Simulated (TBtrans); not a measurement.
# Eigenchannels: K chain with one bond drawn out by 1.4 Å

The transmission of a K chain with one bond drawn out by 1.4 Å is taken apart here into eigenchannels, independent ways through the junction (PBE in SIESTA and TBtrans, DZP basis). They are numbered by size at each energy, so that one number can stand for different waves at different energies. The atoms stand where they were built, without relaxation. Both spins are treated alike.

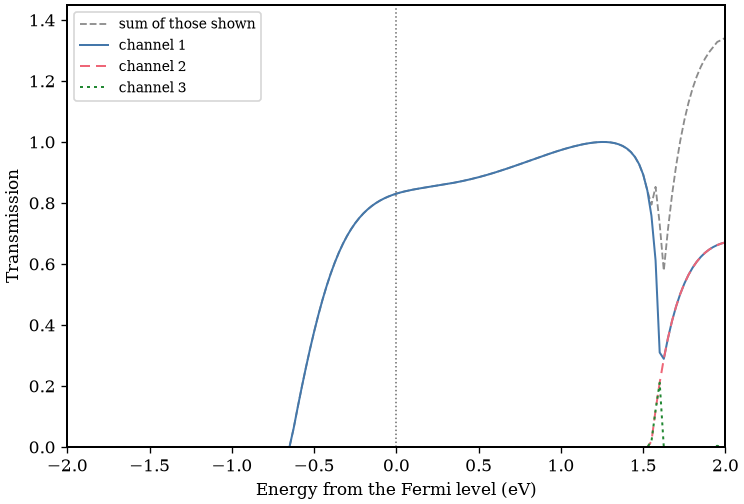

At the Fermi level channel 1, channel 2 and channel 3 pass 0.83, 0.00 and 0.00 of an electron wave for each spin; at low temperature practically all the current takes one of them. In this window channel 2 passes more than a tenth only from 1.57 eV on. The leads are straight, evenly spaced chains, which a free chain of such atoms needn't be.

Values given without a source come from calculations.

Run time: 0.65 s on 2 MPI ranks of Arm Neoverse V2, shared host (TBtrans, transmission, PBE, K, 8 atoms, k-mesh 1×1×2, basis DZP, transverse mesh 1×1). The earlier runs whose files it reads are not counted.
